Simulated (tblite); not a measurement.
**Geometry relaxation of C3H8Si**

The run: geometry relaxation of C3H8Si. Method and program: GFN2-xTB geometry optimisation, gas phase (tblite 0.8.0).

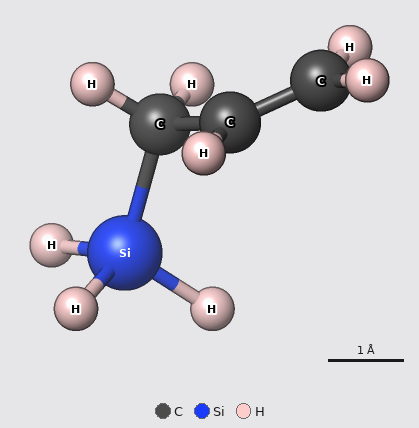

The structure as given in the input (ball-and-stick view, seen at a tilt).

## Input
```
{"job": {"xc": "GFN2-xTB", "basis": "xTB", "kind": "relax"}, "charge": 0, "multiplicity": 1}
C      2.113500     0.264000    -0.101800
C      0.992600    -0.471600     0.015000
C     -0.260500     0.001700     0.684500
Si    -1.781600     0.049700    -0.433100
H      2.152900     1.287500     0.268600
H      2.989800    -0.139400    -0.575700
H      1.012400    -1.497800    -0.349300
H     -0.472900    -0.649000     1.536200
H     -0.119400     1.006000     1.099000
H     -2.059400    -1.313700    -0.968400
H     -1.593500     0.986400    -1.557000
H     -2.972700     0.475400     0.356100
```

The first line tells a small driver script what to run in tblite; the rest is the geometry in Å.

Hardware: 1 CPU thread, shared host.

Run as:
```bash
OMP_NUM_THREADS=1 python <driver script> task.json out
```

## What the program printed
```
step      E/eV     max force
  0    -331.62916    1.411
  1    -331.65545    1.136
  2    -331.67195    0.234
  3    -331.67618    0.157
  4    -331.67865    0.139
  5    -331.68038    0.114
  6    -331.68155    0.097
  7    -331.68263    0.092
  8    -331.68358    0.083
  9    -331.68418    0.072
 10    -331.68458    0.059
 11    -331.68505    0.067
 12    -331.68573    0.096
 13    -331.68649    0.088
 14    -331.68703    0.052
 15    -331.68735    0.054
 16    -331.68766    0.059
 17    -331.68810    0.067
 18    -331.68858    0.061
 19    -331.68899    0.047
 20    -331.68931    0.057
 21    -331.68966    0.059
 22    -331.69008    0.055
 23    -331.69051    0.054
 24    -331.69084    0.044
 25    -331.69112    0.056
 26    -331.69141    0.059
 27    -331.69169    0.040
 28    -331.69188    0.037
 29    -331.69199    0.033
 30    -331.69209    0.034
 31    -331.69222    0.041
 32    -331.69238    0.032
 33    -331.69253    0.032
 34    -331.69263    0.029
 35    -331.69273    0.037
 36    -331.69285    0.043
 37    -331.69302    0.038
 38    -331.69323    0.037
 39    -331.69342    0.037
 40    -331.69358    0.041
 41    -331.69376    0.047
 42    -331.69401    0.059
 43    -331.69434    0.062
 44    -331.69467    0.046
 45    -331.69493    0.040
 46    -331.69514    0.044
 47    -331.69543    0.062
 48    -331.69583    0.066
 49    -331.69615    0.040
 50    -331.69630    0.024
 51    -331.69636    0.018
 52    -331.69639    0.021
 53    -331.69643    0.018
 54    -331.69646    0.011
 55    -331.69647    0.011
 56    -331.69648    0.008
 57    -331.69649    0.007
 58    -331.69649    0.008
 59    -331.69650    0.009
 60    -331.69651    0.008
 61    -331.69651    0.006
 62    -331.69651    0.005
 63    -331.69651    0.005
 64    -331.69652    0.007
 65    -331.69652    0.004
 66    -331.69652    0.003
```

## Trajectory as extended XYZ (Å, eV, eV/Å), 12 frames, from step=0 to step=66
```
12
Properties=species:S:1:pos:R:3:forces:R:3 step=0 energy=-331.62916
C     2.1135    0.2640   -0.1018   -1.3230  -0.4440   0.2100
C     0.9926   -0.4716    0.0150    1.0650   0.7220   0.1060
C    -0.2605    0.0017    0.6845    0.4030   0.0450   0.1500
Si   -1.7816    0.0497   -0.4331   -0.7490  -0.2530  -0.4370
H     2.1529    1.2875    0.2686    0.0560  -0.3760  -0.1740
H     2.9898   -0.1394   -0.5757    0.0510   0.1020   0.0090
H     1.0124   -1.4978   -0.3493   -0.2060   0.2410   0.0790
H    -0.4729   -0.6490    1.5362   -0.0020  -0.0880  -0.0320
H    -0.1194    1.0060    1.0990    0.1790  -0.0990  -0.0600
H    -2.0594   -1.3137   -0.9684    0.1130   0.3830   0.1390
H    -1.5935    0.9864   -1.5570    0.0300  -0.1360   0.1840
H    -2.9727    0.4754    0.3561    0.3830  -0.0970  -0.1740
12
Properties=species:S:1:pos:R:3:forces:R:3 step=6 energy=-331.68155
C     2.0931    0.2606   -0.1039    0.0050   0.0360   0.0170
C     0.9964   -0.4621    0.0338   -0.0220  -0.0070  -0.0670
C    -0.2580    0.0045    0.6855    0.0720   0.0180   0.0620
Si   -1.7949    0.0384   -0.4465    0.0290  -0.0170  -0.0070
H     2.1550    1.2727    0.2594   -0.0180   0.0510   0.0070
H     2.9825   -0.1259   -0.5720   -0.0200  -0.0150  -0.0250
H     0.9866   -1.4771   -0.3409   -0.0810  -0.0510   0.0060
H    -0.4718   -0.6581    1.5277   -0.0410  -0.0170   0.0120
H    -0.0978    1.0023    1.0960    0.0090   0.0300   0.0390
H    -2.0538   -1.3027   -0.9671    0.0150  -0.0460  -0.0310
H    -1.5891    0.9767   -1.5466    0.0390   0.0150  -0.0420
H    -2.9470    0.4699    0.3486    0.0130   0.0030   0.0290
12
Properties=species:S:1:pos:R:3:forces:R:3 step=12 energy=-331.68573
C     2.0873    0.2635   -0.1072   -0.0880  -0.0370  -0.0060
C     0.9902   -0.4607    0.0302   -0.0150   0.0240   0.0570
C    -0.2535    0.0103    0.6959   -0.0630   0.0140   0.0220
Si   -1.7844    0.0347   -0.4515    0.0680   0.0370   0.0320
H     2.1453    1.2767    0.2573   -0.0050  -0.0080  -0.0040
H     2.9710   -0.1230   -0.5822    0.0410  -0.0060  -0.0510
H     0.9565   -1.4787   -0.3383    0.0300   0.0180  -0.0160
H    -0.4803   -0.6600    1.5306    0.0160   0.0200  -0.0130
H    -0.0900    1.0061    1.1151   -0.0180  -0.0470  -0.0100
H    -2.0407   -1.3083   -0.9752    0.0270  -0.0030  -0.0040
H    -1.5709    0.9721   -1.5540    0.0220  -0.0130  -0.0060
H    -2.9293    0.4666    0.3534   -0.0140   0.0010  -0.0020
12
Properties=species:S:1:pos:R:3:forces:R:3 step=18 energy=-331.68858
C     2.0721    0.2616   -0.1181    0.0520   0.0310  -0.0030
C     0.9787   -0.4615    0.0408    0.0210  -0.0180  -0.0210
C    -0.2588    0.0115    0.7146    0.0160  -0.0250  -0.0240
Si   -1.7685    0.0412   -0.4506   -0.0540  -0.0170  -0.0230
H     2.1347    1.2726    0.2510    0.0080   0.0180  -0.0020
H     2.9534   -0.1188   -0.6085   -0.0560   0.0020  -0.0090
H     0.9442   -1.4742   -0.3406   -0.0140  -0.0190   0.0220
H    -0.4882   -0.6618    1.5434   -0.0060  -0.0040   0.0300
H    -0.0943    1.0046    1.1342    0.0100   0.0020   0.0260
H    -2.0104   -1.3046   -0.9794    0.0150   0.0200   0.0140
H    -1.5409    0.9641   -1.5638    0.0110   0.0000   0.0350
H    -2.9208    0.4646    0.3508   -0.0030   0.0090  -0.0450
12
Properties=species:S:1:pos:R:3:forces:R:3 step=24 energy=-331.69084
C     2.0601    0.2673   -0.1272   -0.0110  -0.0180  -0.0230
C     0.9736   -0.4633    0.0493   -0.0110   0.0060   0.0020
C    -0.2613    0.0044    0.7315    0.0120   0.0190   0.0280
Si   -1.7605    0.0432   -0.4485    0.0140  -0.0100   0.0030
H     2.1329    1.2786    0.2422   -0.0180  -0.0330  -0.0230
H     2.9227   -0.1148   -0.6461    0.0200   0.0150   0.0100
H     0.9339   -1.4770   -0.3308    0.0230   0.0110   0.0110
H    -0.4947   -0.6667    1.5615    0.0050  -0.0230  -0.0100
H    -0.0934    0.9949    1.1550    0.0010   0.0280   0.0230
H    -1.9778   -1.3024   -0.9800   -0.0260  -0.0300  -0.0070
H    -1.5062    0.9627   -1.5560    0.0100   0.0300   0.0020
H    -2.9282    0.4724    0.3231   -0.0180   0.0050  -0.0160
12
Properties=species:S:1:pos:R:3:forces:R:3 step=30 energy=-331.69209
C     2.0533    0.2677   -0.1385   -0.0180   0.0000   0.0070
C     0.9701   -0.4635    0.0543    0.0030   0.0030   0.0080
C    -0.2613    0.0048    0.7443    0.0000  -0.0090  -0.0020
Si   -1.7546    0.0415   -0.4479    0.0270   0.0140   0.0150
H     2.1258    1.2781    0.2300   -0.0090   0.0190  -0.0210
H     2.9136   -0.1104   -0.6636    0.0130  -0.0060   0.0060
H     0.9334   -1.4791   -0.3204   -0.0070  -0.0020   0.0080
H    -0.4950   -0.6745    1.5681    0.0050   0.0040  -0.0120
H    -0.0927    0.9939    1.1744   -0.0110  -0.0290  -0.0110
H    -1.9701   -1.3064   -0.9801   -0.0100   0.0130   0.0030
H    -1.4851    0.9700   -1.5455    0.0090   0.0010  -0.0030
H    -2.9363    0.4772    0.2990   -0.0030  -0.0080   0.0030
12
Properties=species:S:1:pos:R:3:forces:R:3 step=36 energy=-331.69285
C     2.0475    0.2700   -0.1462    0.0070   0.0090  -0.0040
C     0.9700   -0.4654    0.0592   -0.0010  -0.0080   0.0010
C    -0.2603   -0.0005    0.7515   -0.0240   0.0030  -0.0050
Si   -1.7464    0.0463   -0.4460   -0.0360  -0.0020  -0.0230
H     2.1134    1.2861    0.2071   -0.0040   0.0180  -0.0020
H     2.9101   -0.1087   -0.6673    0.0000  -0.0050  -0.0040
H     0.9322   -1.4832   -0.3076    0.0210  -0.0230   0.0090
H    -0.4940   -0.6837    1.5705   -0.0070  -0.0130   0.0070
H    -0.0962    0.9860    1.1859    0.0160   0.0120   0.0090
H    -1.9709   -1.2997   -0.9790    0.0060   0.0080  -0.0100
H    -1.4639    0.9763   -1.5401    0.0040  -0.0080   0.0090
H    -2.9403    0.4758    0.2859    0.0180   0.0100   0.0140
12
Properties=species:S:1:pos:R:3:forces:R:3 step=42 energy=-331.69401
C     2.0357    0.2764   -0.1583    0.0070  -0.0040  -0.0060
C     0.9692   -0.4704    0.0679    0.0180  -0.0040  -0.0020
C    -0.2656   -0.0093    0.7581    0.0550  -0.0200  -0.0020
Si   -1.7455    0.0525   -0.4479    0.0310  -0.0110   0.0200
H     2.0902    1.3039    0.1675   -0.0130  -0.0370  -0.0070
H     2.9031   -0.1067   -0.6710   -0.0350   0.0240   0.0080
H     0.9500   -1.4980   -0.2765    0.0010   0.0220   0.0250
H    -0.4997   -0.7010    1.5704   -0.0200   0.0090  -0.0050
H    -0.0947    0.9725    1.2022   -0.0230  -0.0060  -0.0080
H    -1.9715   -1.2885   -0.9902   -0.0050  -0.0050  -0.0160
H    -1.4319    0.9830   -1.5310   -0.0190   0.0140  -0.0140
H    -2.9381    0.4850    0.2827    0.0040   0.0180   0.0040
12
Properties=species:S:1:pos:R:3:forces:R:3 step=48 energy=-331.69583
C     2.0110    0.2863   -0.1864   -0.0290  -0.0100   0.0160
C     0.9770   -0.4860    0.0947   -0.0150   0.0020   0.0190
C    -0.2632   -0.0339    0.7762   -0.0560   0.0140   0.0140
Si   -1.7262    0.0620   -0.4494    0.0130   0.0130  -0.0120
H     2.0303    1.3279    0.0869    0.0000   0.0300   0.0170
H     2.8811   -0.0906   -0.6926    0.0510  -0.0050  -0.0420
H     0.9872   -1.5271   -0.2000    0.0070  -0.0350   0.0020
H    -0.5219   -0.7341    1.5728    0.0210  -0.0030   0.0060
H    -0.1051    0.9432    1.2355    0.0110  -0.0110  -0.0110
H    -1.9705   -1.2639   -1.0215   -0.0030   0.0010   0.0070
H    -1.3802    1.0016   -1.5158   -0.0240   0.0090  -0.0040
H    -2.9185    0.5140    0.2736    0.0250  -0.0060  -0.0130
12
Properties=species:S:1:pos:R:3:forces:R:3 step=54 energy=-331.69646
C     2.0092    0.2857   -0.1864   -0.0040  -0.0010  -0.0020
C     0.9784   -0.4902    0.0989    0.0110   0.0000   0.0020
C    -0.2645   -0.0372    0.7769    0.0030   0.0000  -0.0040
Si   -1.7228    0.0632   -0.4532   -0.0010   0.0040  -0.0030
H     2.0244    1.3293    0.0851   -0.0070  -0.0090   0.0000
H     2.8815   -0.0853   -0.6974   -0.0070   0.0010   0.0050
H     0.9936   -1.5342   -0.1890    0.0010   0.0030   0.0010
H    -0.5222   -0.7364    1.5746    0.0010   0.0000  -0.0010
H    -0.1053    0.9403    1.2338    0.0070   0.0010   0.0020
H    -1.9730   -1.2616   -1.0246    0.0030   0.0020   0.0020
H    -1.3883    1.0077   -1.5189   -0.0010   0.0010  -0.0020
H    -2.9097    0.5180    0.2741   -0.0050  -0.0020   0.0000
12
Properties=species:S:1:pos:R:3:forces:R:3 step=60 energy=-331.69651
C     2.0050    0.2865   -0.1904    0.0070   0.0020   0.0010
C     0.9791   -0.4926    0.1025   -0.0050  -0.0050  -0.0030
C    -0.2642   -0.0396    0.7793    0.0040  -0.0010   0.0000
Si   -1.7200    0.0660   -0.4536   -0.0020  -0.0010   0.0000
H     2.0146    1.3312    0.0760    0.0000   0.0000  -0.0030
H     2.8781   -0.0835   -0.7006   -0.0020   0.0040   0.0030
H     0.9982   -1.5379   -0.1794   -0.0010  -0.0030   0.0000
H    -0.5241   -0.7402    1.5750   -0.0030   0.0010   0.0010
H    -0.1035    0.9366    1.2387    0.0000   0.0010   0.0010
H    -1.9709   -1.2579   -1.0269    0.0030   0.0010   0.0000
H    -1.3820    1.0108   -1.5179   -0.0010   0.0020   0.0010
H    -2.9091    0.5199    0.2711    0.0000   0.0000   0.0000
12
Properties=species:S:1:pos:R:3:forces:R:3 step=66 energy=-331.69652
C     2.0055    0.2858   -0.1896   -0.0010   0.0000  -0.0020
C     0.9791   -0.4933    0.1018    0.0000   0.0010   0.0010
C    -0.2639   -0.0392    0.7787   -0.0010   0.0000   0.0000
Si   -1.7204    0.0663   -0.4534    0.0000   0.0000   0.0000
H     2.0143    1.3306    0.0765   -0.0010   0.0010   0.0010
H     2.8791   -0.0828   -0.6995    0.0010  -0.0030   0.0000
H     0.9978   -1.5387   -0.1803   -0.0010   0.0010   0.0010
H    -0.5246   -0.7390    1.5748    0.0000   0.0000   0.0010
H    -0.1021    0.9371    1.2378    0.0000  -0.0010  -0.0020
H    -1.9697   -1.2579   -1.0264    0.0010  -0.0010  -0.0010
H    -1.3841    1.0114   -1.5180    0.0000   0.0020   0.0010
H    -2.9097    0.5191    0.2715    0.0000  -0.0010   0.0010
```

## Key numbers

| quantity | value |
| --- | --- |
| outcome | converged |
| total energy | −331.6965 eV |
| peak memory | 0.18 GiB |

Timing: the GFN2-xTB geometry optimisation behind this (12 atoms in its input) took 0.37 s on one thread of Arm Neoverse V1. The machine was shared with other jobs.
